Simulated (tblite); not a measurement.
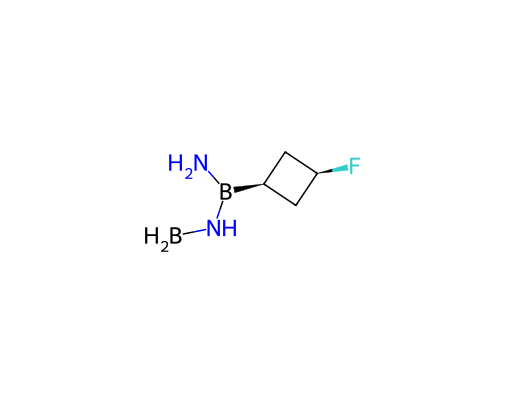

(Drawn from a calculation with tblite.)

**Write the SMILES.**

BNB(N)[C@H]1C[C@@H](F)C1

**Give the formula, hydrogens included.**

C4H11B2FN2.

**An optimisation with GFN2-xTB gave a structure of which point group?**

C1.

The GFN2-xTB harmonic vibrations run behind this (20 atoms in its input) needed 2.1 s (wall time) on one thread of Intel Xeon at 2.5 GHz, with a peak memory of 0.18 GiB. The host was shared with other jobs, which can slow a run.
